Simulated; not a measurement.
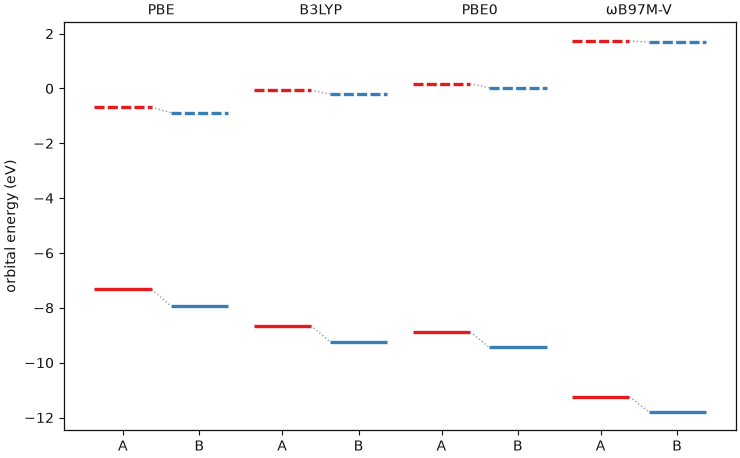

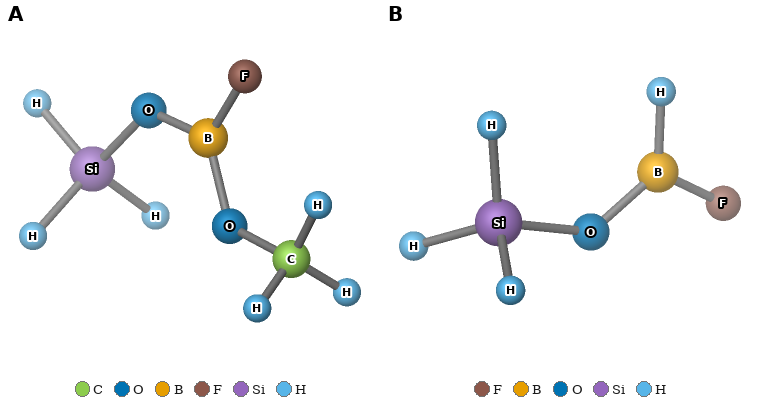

One change: A, CH₆BFO₂Si (SMILES COB(F)O[SiH3]), becomes B, BSiH₄OF (SMILES FBO[SiH3]). CH₃O (bound through O) on B is replaced by H. HOMO (solid) and LUMO (dashed) computed in def2-TZVPP at PBE0-D4/def2-TZVP geometries, both minima by their frequencies, gas phase. Empty levels above zero depend strongly on the basis.

What does the change do to HOMO and LUMO?

Answer. PBE: the HOMO falls by 0.59 eV, the LUMO falls by 0.20 eV, and the separation goes from 6.64 to 7.04 eV. B3LYP: the HOMO falls by 0.59 eV, the LUMO falls by 0.13 eV, and the separation goes from 8.57 to 9.03 eV. PBE0: the HOMO falls by 0.57 eV, the LUMO falls by 0.15 eV, and the separation goes from 9.05 to 9.47 eV. ωB97M-V: the HOMO falls by 0.55 eV, the LUMO falls by 0.04 eV, and the separation goes from 12.97 to 13.48 eV.

Do the functionals agree on the effect?

Answer. They agree on the direction for both levels; the HOMO shift lies between −0.59 and −0.55 eV and the LUMO shift between −0.20 and −0.04 eV, while the separations themselves differ by up to 6.4 eV between functionals.

Known limits of this run: one conformer of each flexible molecule.
